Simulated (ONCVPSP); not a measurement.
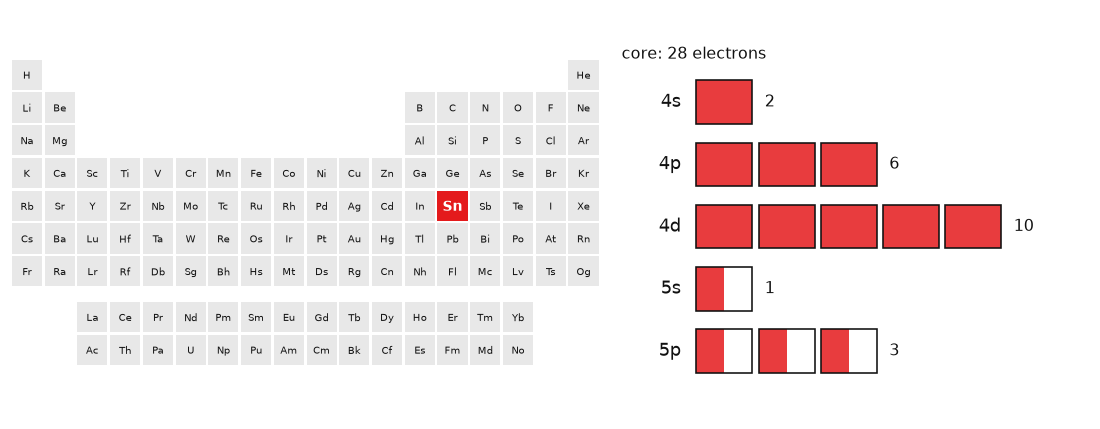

Left, the place of tin in the periodic table; right, the valence shells of the reference configuration: a box for each of the 2l + 1 orbitals, shaded by the share of the shell that is filled, with the electron count at the right.

**Sn: pseudopotential generation (part 1 of 2)**

Tin (Sn, Z = 50), core [Ar] 3d10, reference valence 4s2 4p6 4d10 5s1 5p3, valence charge 22. Computed at this level: ONCV potential, PBEsol, fully relativistic, made with ONCVPSP 4.0.1.

**The input**
```
# ATOM AND REFERENCE CONFIGURATION
# atsym  z   nc   nv     iexc    psfile
  Sn 50.00    6    5  -116133      upf
#
#   n    l    f
    1    0    2.00
    2    0    2.00
    2    1    6.00
    3    0    2.00
    3    1    6.00
    3    2   10.00
    4    0    2.00
    4    1    6.00
    4    2   10.00
    5    0    1.00
    5    1    3.00
#
# PSEUDOPOTENTIAL AND OPTIMIZATION
# lmax
    2
#
#   l,   rc,      ep,       ncon, nbas, qcut
    0    1.40    0.00    3    6    6.80
    1    1.30    0.00    4    8   11.90
    2    1.30    0.00    4    8   13.70
#
# LOCAL POTENTIAL
# lloc, lpopt,  rc(5),   dvloc0
    2    5    1.30    0.00
#
# VANDERBILT-KLEINMAN-BYLANDER PROJECTORs
# l, nproj, debl
    0    2    2.20
    1    2    3.50
    2    0    3.90
#
# MODEL CORE CHARGE
# icmod, fcfact, rcfact
    3    3.50    1.05
#
# LOG DERIVATIVE ANALYSIS
# epsh1, epsh2, depsh
   -6.00    5.00    0.04
#
# OUTPUT GRID
# rlmax, drl
    6.00    0.01
#
# TEST CONFIGURATIONS
# ncnf
    4
# nvcnf
#   n    l    f
    5
    4    0    2.00
    4    1    6.00
    4    2   10.00
    5    0    2.00
    5    1    2.00
#
    5
    4    0    2.00
    4    1    6.00
    4    2   10.00
    5    0    2.00
    5    1    1.00
#
    5
    4    0    2.00
    4    1    6.00
    4    2   10.00
    5    0    2.00
    5    1    0.00
#
    5
    4    0    2.00
    4    1    6.00
    4    2   10.00
    5    0    2.00
    5    1    1.50
#
```

Command:
```bash
oncvpspr.x < Sn.dat > Sn.out
```

**Log (extracts)**
```
ONCVPSP  (Optimized Norm-Conservinng Vanderbilt PSeudopotential)
relativistic version 4.0.1

#   n    l    f        energy (Ha)
    1    0    2.00    -1.0650491D+03
    2    0    2.00    -1.6079254D+02
    2    1    6.00    -1.4174814D+02    -1.5021709D+02
    3    0    2.00    -3.1066630D+01
    3    1    6.00    -2.5224335D+01    -2.6770690D+01
    3    2   10.00    -1.7306404D+01    -1.7625719D+01
    4    0    2.00    -4.9678911D+00
    4    1    6.00    -3.2596501D+00    -3.5388986D+00
    4    2   10.00    -9.8593072D-01    -1.0244516D+00
    5    0    1.00    -4.2090982D-01
    5    1    3.00    -1.5369763D-01    -1.7175938D-01

Reference configufation results
  iterations    25
  all-electron total energy (Ha)   -6.17599346D+03

Begin loop to  construct optimized pseudo wave functions
and semi-local pseudopoentials for all angular momenta

Calculating optimized projector #   1

 for l=   0

    Fraction of norm inside rc  0.966934
    Optimizing pswf for qcut=   6.81 a_B^-1,  ecut=  23.22 Ha
    Residual kinetic energy error=  1.27D-04 Ha

    Energy error per electron        Cutoff
         Ha          eV             Ha
         0.01000     0.27211        8.63
         0.00100     0.02721       17.39
         0.00010     0.00272       27.77
         0.00001     0.00027       78.88

Calculating optimized projector #   2

 for l=   0

    Fraction of norm inside rc  0.090280
    Optimizing pswf for qcut=   6.81 a_B^-1,  ecut=  23.22 Ha
    Residual kinetic energy error=  3.06D-04 Ha

    Energy error per electron        Cutoff
         Ha          eV             Ha
         0.01000     0.27211        7.96
         0.00100     0.02721       19.48
         0.00010     0.00272       37.87
         0.00001     0.00027       70.23

Calculating optimized projector #   1

 for l=   1

    Fraction of norm inside rc  0.894324
    Optimizing pswf for qcut=  11.91 a_B^-1,  ecut=  70.97 Ha
    Residual kinetic energy error=  8.11D-08 Ha

    Energy error per electron        Cutoff
         Ha          eV             Ha
         0.01000     0.27211       20.95
         0.00100     0.02721       42.40
         0.00010     0.00272       51.93
         0.00001     0.00027       59.02

Calculating optimized projector #   2

 for l=   1

    Fraction of norm inside rc  0.031196
    Optimizing pswf for qcut=  11.91 a_B^-1,  ecut=  70.97 Ha
    Residual kinetic energy error=  4.40D-08 Ha

    Energy error per electron        Cutoff
         Ha          eV             Ha
         0.01000     0.27211       13.48
         0.00100     0.02721       31.08
         0.00010     0.00272       46.19
         0.00001     0.00027       56.07

Calculating optimized projector #   1

 for l=   1

    Fraction of norm inside rc  0.912582
    Optimizing pswf for qcut=  11.91 a_B^-1,  ecut=  70.97 Ha
    Residual kinetic energy error=  7.43D-08 Ha

    Energy error per electron        Cutoff
         Ha          eV             Ha
         0.01000     0.27211       19.21
         0.00100     0.02721       40.82
         0.00010     0.00272       51.09
         0.00001     0.00027       58.44

Calculating optimized projector #   2

 for l=   1

    Fraction of norm inside rc  0.034337
    Optimizing pswf for qcut=  11.91 a_B^-1,  ecut=  70.97 Ha
    Residual kinetic energy error=  5.72D-08 Ha

    Energy error per electron        Cutoff
         Ha          eV             Ha
         0.01000     0.27211       14.72
         0.00100     0.02721       22.74
         0.00010     0.00272       45.97
         0.00001     0.00027       56.23

Calculating optimized projector #   1

 for l=   2

    Fraction of norm inside rc  0.722577
    Optimizing pswf for qcut=  13.71 a_B^-1,  ecut=  94.01 Ha
    Residual kinetic energy error=  1.40D-08 Ha

    Energy error per electron        Cutoff
         Ha          eV             Ha
         0.01000     0.27211       37.16
         0.00100     0.02721       48.92
         0.00010     0.00272       59.75
         0.00001     0.00027       69.30

Calculating optimized projector #   1

 for l=   2

    Fraction of norm inside rc  0.733614
    Optimizing pswf for qcut=  13.71 a_B^-1,  ecut=  94.01 Ha
    Residual kinetic energy error=  1.42D-08 Ha

    Energy error per electron        Cutoff
         Ha          eV             Ha
         0.01000     0.27211       37.95
         0.00100     0.02721       49.82
         0.00010     0.00272       60.58
         0.00001     0.00027       70.00

Construct Vanderbilt / Kleinmman-Bylander projectors

B matrix Hermiticity error, ll=  0  kap= -1
   1   2    8.4566D-04

  Orthonormal projector coefficients  1.1761E+01  2.3744E+00

B matrix Hermiticity error, ll=  1  kap= -2
   1   2    3.8347D-04

  Orthonormal projector coefficients  9.5918E+00  1.3478E+00

B matrix Hermiticity error, ll=  1  kap=  1
   1   2    4.4472D-04

  Orthonormal projector coefficients  8.8735E+00  1.2816E+00

 Orthonormal scalar projector coefficients, l =  1
  9.3461E+00  1.3310E+00  9.7280E-04  1.9701E-05

 Orthonormal spin-orbit projector coefficients, l =  1
  6.4377E-01 -1.4477E-01  2.4422E-02 -4.1896E-04

 Orthonormal scalar projector coefficients, l =  2

 Orthonormal spin-orbit projector coefficients, l =  2

Model core correction analysis
  based on d2Exc/dn_idn_j

d2excae - all-electron derivatives

   -2.616033D-02   -2.380233D-02   -1.771727D-02   -2.040731D-03
   -1.046880D-03
   -2.380238D-02   -2.242067D-02   -1.773501D-02   -2.421766D-03
   -1.138252D-03
   -1.771734D-02   -1.773505D-02   -1.666398D-02   -5.278300D-03
   -2.500089D-03
   -2.040732D-03   -2.421740D-03   -5.278107D-03   -1.958826D-02
   -1.547582D-02
   -1.046888D-03   -1.138253D-03   -2.500045D-03   -1.547586D-02
   -1.664217D-02

d2excps - pseudofunction derivatives with no core correction

   -5.149643D-02   -3.497347D-02   -2.442473D-02   -4.687260D-03
   -1.733080D-03
   -3.497455D-02   -3.327137D-02   -2.614773D-02   -3.406080D-03
   -1.676426D-03
   -2.442489D-02   -2.614785D-02   -2.411947D-02   -7.033958D-03
   -3.380051D-03
   -4.689155D-03   -3.405981D-03   -7.033373D-03   -2.672895D-02
   -2.096384D-02
   -1.733192D-03   -1.676428D-03   -3.379914D-03   -2.096352D-02
   -2.289445D-02

rms 2nd derivative error    7.673029E-03

rmatch, rhocmatch    0.5414   41.9885

Teter function model core charge with specified parameters

d2excps - pseudofunction derivatives with core correction

   -3.821669D-02   -3.207100D-02   -2.338850D-02   -3.179397D-03
   -1.522461D-03
   -3.207109D-02   -3.204196D-02   -2.558242D-02   -3.104630D-03
   -1.590083D-03
   -2.338865D-02   -2.558253D-02   -2.383748D-02   -6.932667D-03
   -3.340678D-03
   -3.179390D-03   -3.104521D-03   -6.932080D-03   -2.655621D-02
   -2.094189D-02
   -1.522482D-03   -1.590083D-03   -3.340540D-03   -2.094157D-02
   -2.288845D-02

rms 2nd derivative error    5.557735E-03

Pseudoatom total energy -214.655140

Diagnostic tests using Vanderbilt-Kleinman-Bylander pseudopotentials
  relativistic with J = L +/- 1/2 projectors

   l  kap   rcore       rmatch      e in        delta e    norm test   slope test

   0  -1   1.4015216   1.4440749  -4.9678911   0.0000420   1.0003132   1.0002945
   0  -1   1.4015216   1.4440749  -0.4209098   0.0000198   1.0000796   1.0000237

   1  -2   1.3044398   1.3440454  -3.2596501  -0.0000041   1.0002279   1.0002481
   1   1   1.3044398   1.3440454  -3.5388986   0.0000085   1.0002463   1.0002452
   1  -2   1.3044398   1.3440454  -0.1536976   0.0000075   1.0000848   1.0000662
   1   1   1.3044398   1.3440454  -0.1717594   0.0000205   1.0001270   1.0001085

   2  -3   1.3044398   1.3440454  -0.9859307  -0.0152380   1.0038405   0.9913303
   2   2   1.3044398   1.3440454  -1.0244516   0.0232829   0.9940795   1.0128736

Diagnostic tests using Vanderbilt-Kleinman-Bylander pseudopotentials
  relativistic with scalar and spin-orbit non-local projectors

   l  kap   rcore       rmatch      e in        delta e    norm test   slope test

   0  -1   1.4015216   1.4440749  -4.9678911   0.0000420   1.0003132   1.0002945
   0  -1   1.4015216   1.4440749  -0.4209098   0.0000198   1.0000796   1.0000237

   1  -2   1.3044398   1.3440454  -3.2596501  -0.0002904   1.0002354   1.0001835
   1   1   1.3044398   1.3440454  -3.5388986  -0.0003043   1.0002412   1.0001704
   1  -2   1.3044398   1.3440454  -0.1536976   0.0000054   1.0000566   1.0000621
   1   1   1.3044398   1.3440454  -0.1717594   0.0000193   1.0001154   1.0001069

   2  -3   1.3044398   1.3440454  -0.9859307  -0.0152380   1.0038405   0.9913303
   2   2   1.3044398   1.3440454  -1.0244516   0.0232829   0.9940795   1.0128736

Ghost test for J = L + 1/2

 Testing for bound ghosts
   n   l    E NL Schr. Eq   E Basis Diag.   E Cutoff

   1   0       -4.967849       -4.967868     65.77
   2   0       -0.420890       -0.373559     65.77

   2   1       -3.259654       -3.259648    178.80
   3   1       -0.153690        0.034269    178.80

 Testing for highly-localized positive-energy ghosts
       l    <radius>/rc     E Basis Diag.   E Cutoff

       0        0.951988        7.879731     65.77  WARNING - GHOST(+)

Ghost test for J = L - 1/2

 Testing for bound ghosts
   n   l    E NL Schr. Eq   E Basis Diag.   E Cutoff

   1   0       -4.967849       -4.967868     65.77
   2   0       -0.420890       -0.373559     65.77

   2   1       -3.538890       -3.538886    178.80
   3   1       -0.171739       -0.005231    178.80

 Testing for highly-localized positive-energy ghosts
       l    <radius>/rc     E Basis Diag.   E Cutoff

       0        0.951988        7.879731     65.77  WARNING - GHOST(+)

Test configuration 0

   n   l kap    f        eae           eps        diff
   1   0  -1  2.0000-1065.04907784
   2   0  -1  2.0000 -160.79253891
   2   1  -2  4.0000 -141.74813579
   2   1   1  2.0000 -150.21709075
   3   0  -1  2.0000  -31.06663010
   3   1  -2  4.0000  -25.22433545
   3   1   1  2.0000  -26.77069003
   3   2  -3  6.0000  -17.30640362
   3   2   2  4.0000  -17.62571850
   4   0  -1  2.0000   -4.96789108   -4.96784905    4.20E-05
   4   1  -2  4.0000   -3.25965014   -3.25965422   -4.08E-06
   4   1   1  2.0000   -3.53889858   -3.53889009    8.50E-06
   4   2  -3  6.0000   -0.98593072   -1.00116869   -1.52E-02
   4   2   2  4.0000   -1.02445159   -1.00116869    2.33E-02
   5   0  -1  1.0000   -0.42090982   -0.42089006    1.98E-05
   5   1  -2  2.0000   -0.15369763   -0.15369012    7.51E-06
   5   1   1  1.0000   -0.17175938   -0.17173891    2.05E-05

    Total energies and differences
      AE_ref= -6.17599346E+03  AE_tst= -6.17599346E+03  dif=  0.00E+00
      PS_ref= -2.14655140E+02  PS_tst= -2.14655140E+02  dif=  1.14E-13
      PSP excitation error= -1.14E-13

Test configuration 1

   n   l kap    f        eae           eps        diff
   1   0  -1  2.0000-1064.99172880
   2   0  -1  2.0000 -160.73665392
   2   1  -2  4.0000 -141.69233199
   2   1   1  2.0000 -150.16127331
   3   0  -1  2.0000  -31.01003836
   3   1  -2  4.0000  -25.16777081
   3   1   1  2.0000  -26.71413015
   3   2  -3  6.0000  -17.24994941
   3   2   2  4.0000  -17.56927113
   4   0  -1  2.0000   -4.91113183   -4.90945737    1.67E-03
   4   1  -2  4.0000   -3.20312803   -3.20285914    2.69E-04
   4   1   1  2.0000   -3.48229851   -3.48185475    4.44E-04
   4   2  -3  6.0000   -0.93177838   -0.94702640   -1.52E-02
   4   2   2  4.0000   -0.97012383   -0.94702640    2.31E-02
   5   0  -1  2.0000   -0.38907793   -0.38894927    1.29E-04
   5   1  -2  1.3333   -0.13113756   -0.13114284   -5.28E-06
   5   1   1  0.6667   -0.14778296   -0.14777083    1.21E-05

    Total energies and differences
      AE_ref= -6.17599346E+03  AE_tst= -6.17625033E+03  dif= -2.57E-01
      PS_ref= -2.14655140E+02  PS_tst= -2.14911934E+02  dif= -2.57E-01
      PSP excitation error= -7.05E-05

Test configuration 2

   n   l kap    f        eae           eps        diff
   1   0  -1  2.0000-1065.28883228
   2   0  -1  2.0000 -161.03226710
   2   1  -2  4.0000 -141.98810672
   2   1   1  2.0000 -150.45710846
   3   0  -1  2.0000  -31.30526758
   3   1  -2  4.0000  -25.46300787
   3   1   1  2.0000  -27.00938455
   3   2  -3  6.0000  -17.54514250
   3   2   2  4.0000  -17.86446871
   4   0  -1  2.0000   -5.20584072   -5.20402155    1.82E-03
   4   1  -2  4.0000   -3.49783500   -3.49751003    3.25E-04
   4   1   1  2.0000   -3.77701239   -3.77649830    5.14E-04
   4   2  -3  6.0000   -1.22555878   -1.24082510   -1.53E-02
   4   2   2  4.0000   -1.26399734   -1.24082511    2.32E-02
   5   0  -1  2.0000   -0.65699786   -0.65683205    1.66E-04
   5   1  -2  0.6667   -0.37128439   -0.37127688    7.51E-06
   5   1   1  0.3333   -0.39267805   -0.39264721    3.08E-05

    Total energies and differences
      AE_ref= -6.17599346E+03  AE_tst= -6.17599634E+03  dif= -2.87E-03
      PS_ref= -2.14655140E+02  PS_tst= -2.14657950E+02  dif= -2.81E-03
      PSP excitation error= -6.38E-05

Test configuration 3

   n   l kap    f        eae           eps        diff
   1   0  -1  2.0000-1065.64301678
   2   0  -1  2.0000 -161.38323117
   2   1  -2  4.0000 -142.33939492
   2   1   1  2.0000 -150.80852311
   3   0  -1  2.0000  -31.65537833
   3   1  -2  4.0000  -25.81312951
   3   1   1  2.0000  -27.35954884
   3   2  -3  6.0000  -17.89518283
   3   2   2  4.0000  -18.21452000
   4   0  -1  2.0000   -5.55451471   -5.55264619    1.87E-03
   4   1  -2  4.0000   -3.84635983   -3.84595982    4.00E-04
   4   1   1  2.0000   -4.12560380   -4.12500722    5.97E-04
   4   2  -3  6.0000   -1.57179800   -1.58709687   -1.53E-02
   4   2   2  4.0000   -1.61043838   -1.58709687    2.33E-02
   5   0  -1  2.0000   -0.96118340   -0.96097489    2.09E-04
   5   1  -2  0.0000   -0.64554823   -0.64554823    0.00E+00
   5   1   1  0.0000   -0.67208025   -0.67208025    0.00E+00

    Total energies and differences
      AE_ref= -6.17599346E+03  AE_tst= -6.17548220E+03  dif=  5.11E-01
      PS_ref= -2.14655140E+02  PS_tst= -2.14143838E+02  dif=  5.11E-01
      PSP excitation error= -3.68E-05

Test configuration 4

   n   l kap    f        eae           eps        diff
   1   0  -1  2.0000-1065.13200870
   2   0  -1  2.0000 -160.87638380
   2   1  -2  4.0000 -141.83212396
   2   1   1  2.0000 -150.30108800
   3   0  -1  2.0000  -31.14962823
   3   1  -2  4.0000  -25.30736416
   3   1   1  2.0000  -26.85372942
   3   2  -3  6.0000  -17.38952528
   3   2   2  4.0000  -17.70884854
   4   0  -1  2.0000   -5.05055947   -5.04880550    1.75E-03
   4   1  -2  4.0000   -3.34256781   -3.34227361    2.94E-04
   4   1   1  2.0000   -3.62173627   -3.62125964    4.77E-04
   4   2  -3  6.0000   -1.07090051   -1.08615595   -1.53E-02
   4   2   2  4.0000   -1.10928020   -1.08615595    2.31E-02
   5   0  -1  2.0000   -0.51734652   -0.51720069    1.46E-04
   5   1  -2  1.0000   -0.24589776   -0.24589804   -2.78E-07
   5   1   1  0.5000   -0.26487203   -0.26485203    2.00E-05

    Total energies and differences
      AE_ref= -6.17599346E+03  AE_tst= -6.17615360E+03  dif= -1.60E-01
      PS_ref= -2.14655140E+02  PS_tst= -2.14815214E+02  dif= -1.60E-01
      PSP excitation error= -6.91E-05
```

(Continued in part 2.) Outcome of the run: generated; no spin-orbit splitting in 4d; the pseudo-atom misses its reference levels by up to 0.63 eV (4d).

The ONCVPSP run behind this needed 9.1 s on one thread (processor not recorded).
